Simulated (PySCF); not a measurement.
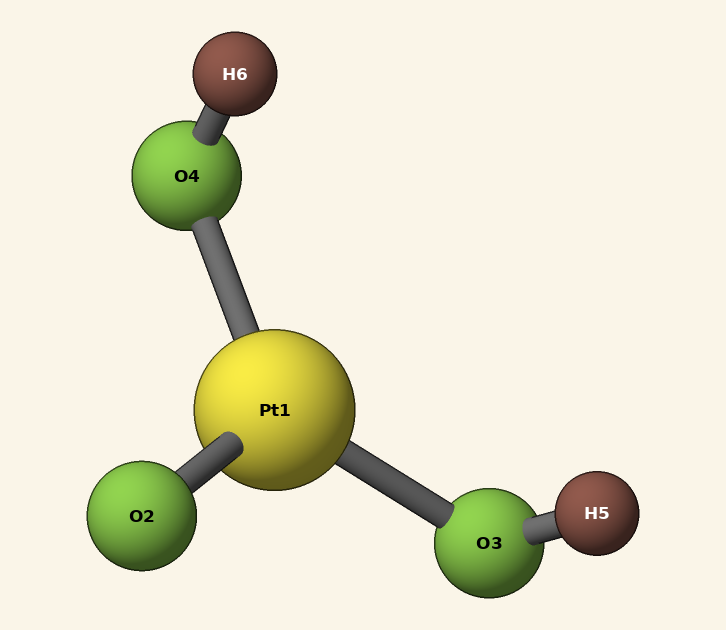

The questions are on Mulliken charges. The species is neutral and a spin singlet. The computed structure is the end point of a B3LYP/def2-SVP with core potentials optimisation. Method: RKS-based B3LYP, Pt def2-SVP with ECP60, O def2-SVP, H def2-SVP; scalar-relativistic core potentials; density fitting (PySCF 2.14.0).

Q: Which atom carries the highest charge (most positive or least negative)?

A: Pt1 (0.61 e).

Q: And the lowest?

A: O3, O4 (−0.36 e).

List the Mulliken charges.

| atom | value (e) |
| --- | --- |
| Pt1 | 0.61 |
| O2 | −0.33 |
| O3 | −0.36 |
| O4 | −0.36 |
| H5 | 0.22 |
| H6 | 0.22 |

Mulliken values depend strongly on the basis set and can even reverse the polarity of a bond. The search tried a few shapes and spins; others may lie lower.

Run time: the PySCF run behind this (6 atoms in its input) took 1.8 min (wall time) on 2 threads of Arm Neoverse N1. The host was shared with other jobs, which can slow a run.
